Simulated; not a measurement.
# Magnetic state of Au/1 ML Co on Au(111), fcc site, 2 substrate layers from several starts, part 2 of 2

Does Au/1 ML Co on Au(111), fcc site, 2 substrate layers prefer parallel or opposed moments?

Plane-wave spin-polarised DFT; first run at LDA; each input names its own settings.

So far: Set-up; Coarse relaxation; Relaxing the structure.

### 4. Start 1: ferro +

Level of this step: LDA; plane-wave spin-polarised DFT, collinear, PAW, self-consistent single point; PAW set soft_1.

The first start has every moment pointing the same way.

input.yaml reads:

```yaml
crystal:
  lattice:
    - [2.87792491, -2.9e-07, 0.0]
    - [-1.4389622, 2.49235622, 0.0]
    - [0.0, 0.0, 20.578149]
  atoms:
    - { symbol: Au, position: [0.0, 0.0, 0.34548638] }
    - { symbol: Au, position: [0.66666667, 0.33333333, 0.45891491] }
    - { symbol: Co, position: [0.33333333, 0.66666667, 0.55521645], spin: 2.0 }
    - { symbol: Au, position: [0.0, 0.0, 0.65183324] }
magnetization:
  spin_polarized: true
kpoints:
  mp_grid: { grid: [18, 18, 1] }
hamiltonian:
  xc: lda
  pseudopotentials: { kind: paw, paw: { folder: soft_1 }, xc_functional: pbe }
scf:
  occupations: { method: fermi_dirac, width: 0.05 }
  lower_state_search: "off"
checkpoint:
  write: ground.run
  compress: false
  write_wavefunctions: false
  write_every: 100000
```

Launch:

```sh
dft run input.yaml --threads 4 --pin off --max-ram 8192MiB --backend cpu --events-out ev --progress --plain --runs-dir out
```

Numbers of over 12 decimals in the logs are rounded to 6 here.

The log of the run:

```text
[...]
Crystal: 4 atoms, lattice volume = 147.603 Å³
Basis set: ecut = 420 eV, 2901 PW (Γ)
Bands: 46, of which v1, the nominal top of the filled ones, is band 37 counted from 1 (36 counted from 0)
Symmetry: 6 space group operations
[...]
k-points: 37 of 324 (time reversal used)
[...]
Starting moments: Σ|m| = 2 μB on 1 of 4 sites
[...]
SCF iter   1: F=—  HF=-43666.875350 eV  |F-HF|=—  |Δ(HF+E_count)|=         —  Δρ=1.61e-1 (↑5.23e-2 ↓1.61e-1)  dr2=1.27e2  dr2_m=5.37e0  M=0.188 μB ∫|m|=0.308 μB  β_m=0.30  ethr=3.10e-3  ⟨swp⟩=8.8  Hψ=15431  notcnv=0  defer=33
[...]
SCF iter  19: F=-43660.090707 eV  HF=-43660.090707 eV  |F-HF|=1.02e-10  |Δ(HF+E_count)|=  5.97e-10  Δρ=1.63e-7 (↑1.19e-7 ↓1.63e-7)  dr2=1.24e-10  dr2_m=6.59e-12  M=1.907 μB ∫|m|=2.053 μB  ethr=1.00e-12  ⟨swp⟩=1.0  Hψ=10761  notcnv=0
SCF 1 converged in 19 iterations: F = -43660.090707 eV  dr2 = 1.24e-10
[...]
SCF converged after 19 iterations
an eigenvalue changed by more than its tolerance at an iteration that met the thresholds in force, so the SCF went on 1 time: the last check found none over its tolerance
Magnetization: 1.9071 μB (37.9536 up, 36.0464 down)
Absolute magnetization: 2.0542 μB (∫|ρ↑−ρ↓|, with the PAW one-centre terms)
[...]
Per-site moments (μB) at R_I (Å): [(0.00436753, 1.181873), (0.055555, 1.066772), (1.832237, 1.066772), (0.040763, 1.068824)]
Free energy (F): -43660.090707 eV
[...]
Internal energy: -43660.055912 eV  (E = F + TS)
E sigma→0 (E₀):  -43660.073309 eV
Entropy (-TS):   -0.034796 eV (-8.699 meV/atom)
Fermi energy:    5.247961 eV
[...]
```

The job ended after 20 s (4 threads of Arm Neoverse V2, shared host; peak memory 0.62 GiB; 74 s of CPU time).

Site moment by atom:

```csv
atom,site moment (μB)
Au1,0.00
Au2,0.06
Co3,1.83
Au4,0.04
```

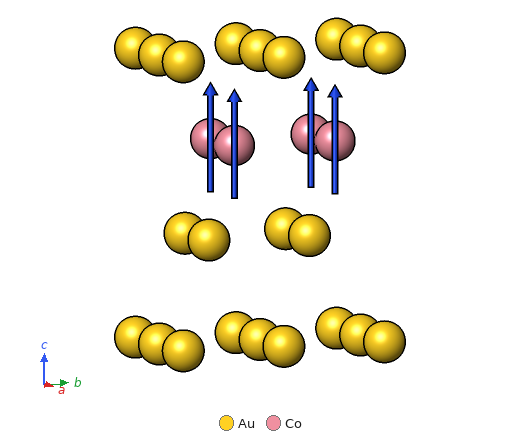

Site moment as arrows, the longest 1.83 μB. Up and down stand for the sign. Arrows give size and sign along the axis of quantisation, drawn up and down the page. 2×2×1 cells are drawn. Some periodic images of atoms are drawn too.

The run ends ferromagnetic, with moments up to 1.83 μB.

### 5. Run 2 (antiferro q=(0,1/2,0) +−)

Wavevectors q are in fractions of the reciprocal vectors of the first cell as typed.

Now an order with opposed moments, at the same cutoff and smearing.

This order needs a doubled cell of 8 atoms.

input.yaml, the sections that differ from step 4:

```yaml
crystal:
  lattice:
    - [2.87792491, -2.9e-07, 0.0]
    - [-2.8779244, 4.98471244, 0.0]
    - [0.0, 0.0, 20.578149]
  atoms:
    - { symbol: Au, position: [0.0, 0.0, 0.34548638] }
    - { symbol: Au, position: [0.0, 0.5, 0.34548638] }
    - { symbol: Au, position: [0.66666667, 0.166666665, 0.45891491] }
    - { symbol: Au, position: [0.66666667, 0.666666665, 0.45891491] }
    - { symbol: Co, position: [0.33333333, 0.333333335, 0.55521645], spin: 2.0 }
    - { symbol: Co, position: [0.33333333, 0.833333335, 0.55521645], spin: -2.0 }
    - { symbol: Au, position: [0.0, 0.0, 0.65183324] }
    - { symbol: Au, position: [0.0, 0.5, 0.65183324] }
kpoints:
  mp_grid: { grid: [18, 9, 1] }
# magnetization, hamiltonian, scf, checkpoint: as in step 4
```

The log of the run:

```text
[...]
Crystal: 8 atoms, lattice volume = 295.206 Å³
Basis set: ecut = 420 eV, 5797 PW (Γ)
Bands: 92, of which v1, the nominal top of the filled ones, is band 74 counted from 1 (73 counted from 0)
Symmetry: 2 space group operations
[...]
k-points: 50 of 162 (time reversal used)
[...]
Starting moments: Σ|m| = 4 μB on 2 of 8 sites
Starting magnetic order: antiferromagnet; a translation exchanges its spin sublattices: spin-degenerate at every k-point
[...]
SCF iter   1: F=—  HF=-87333.786008 eV  |F-HF|=—  |Δ(HF+E_count)|=         —  Δρ=1.19e-1 (↑1.19e-1 ↓1.19e-1)  dr2=2.53e2  dr2_m=1.05e1  M=0.000 μB ∫|m|=0.634 μB  β_m=0.30  ethr=3.10e-3  ⟨swp⟩=7.3  Hψ=19345  notcnv=0  defer=216
[...]
SCF iter  27: F=-87319.842605 eV  HF=-87319.842605 eV  |F-HF|=2.91e-11  |Δ(HF+E_count)|=  2.47e-10  Δρ=5.86e-8 (↑5.86e-8 ↓5.86e-8)  dr2=2.81e-11  dr2_m=5.28e-12  M=0.000 μB ∫|m|=3.654 μB  ethr=1.00e-12  ⟨swp⟩=1.1  Hψ=9238  notcnv=0
SCF 1 converged in 27 iterations: F = -87319.842605 eV  dr2 = 2.81e-11
[...]
SCF converged after 27 iterations
[...]
Magnetization: 0.0000 μB (74.0000 up, 74.0000 down)
Absolute magnetization: 3.6587 μB (∫|ρ↑−ρ↓|, with the PAW one-centre terms)
[...]
Per-site moments (μB) at R_I (Å): [(0.00851043, 1.181873), (-0.00851043, 1.181873), (0.027475, 1.066772), (-0.027475, 1.066772), (1.643187, 1.066772), (-1.643187, 1.066772), (-0.022855, 1.068824), (0.022855, 1.068824)]
Free energy (F): -87319.842605 eV
[...]
Internal energy: -87319.744993 eV  (E = F + TS)
E sigma→0 (E₀):  -87319.793799 eV
Entropy (-TS):   -0.097612 eV (-12.202 meV/atom)
Fermi energy:    5.226168 eV
[...]
```

The job ended after 87 s (4 threads; peak memory 1.7 GiB; 5.5 min of CPU time).

Site moment by atom:

```csv
atom,site moment (μB)
Au1,0.01
Au2,-0.01
Au3,0.03
Au4,-0.03
Co5,1.64
Co6,-1.64
Au7,-0.02
Au8,0.02
```

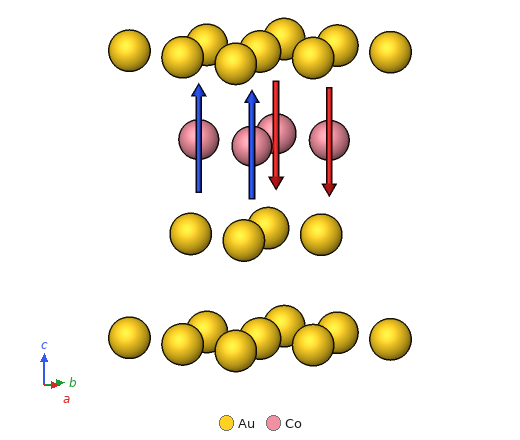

Site moment as arrows, the longest 1.64 μB. Up and down stand for the sign. Arrows give size and sign along the axis of quantisation, drawn up and down the page. The two directions have two colours. 2×1×1 cells are drawn. Some periodic images of atoms are drawn too.

The run ends antiferromagnetic, with moments up to 1.64 μB, 42.4 meV an atom above the first run in free energy.

### 6. The states side by side

Lowest of the starts tried; no proof of the ground state. Ranking, by row:

```csv
typed order,final state,order kept,energy over the lowest (meV an atom),energy (meV a magnetic atom),largest moment (μB),net moment (μB a cell),atoms
ferro +,ferromagnetic,yes,0,0,1.832,1.907,4
"antiferro q=(0,1/2,0) +-",antiferromagnetic,yes,42.35,169.4,1.643,0,8
```

### 7. Results

- lowest state found: ferromagnetic (typed ferro +)
- largest site moment in that state: 1.83 μB
- net moment a cell in that state: 1.91 μB
- next state: antiferromagnetic, 169 meV a magnetic atom higher

**Reading.** Of the runs that finished, the ferromagnetic state from the start «ferro +» lies lowest, with moments up to 1.83 μB, 169 meV a magnetic atom below the next, an antiferromagnetic state. The moment on Co3 and its copies runs from 1.64 to 1.83 μB over the orders, a modest change.

Caveats: Only free energies at a smearing of 0.05 eV are compared; with states at the Fermi level the differences shift at zero width. Only 2 distinct end states were reached, which is no proof of the ground state: further patterns and wavevectors are not in the ranking. The program's own search for lower states was off in the run that this rests on.

[Logs and program files are shortened in this print: banners, set-up blocks, solver, clock and traceback lines can be left out without a mark of their own.]

[Logs are printed without paths, hosts, clocks, repeated set-up lines and the standing remarks that a program may print on its own settings, such as how far it seeks lower states.]

[Hosts, paths, dates, database ids (printed as entryN), source tags and the programs' standing remarks are cut or masked in the printed files.]

[Where a cell is said to come from a database of computed structures, the database is the Materials Project.]
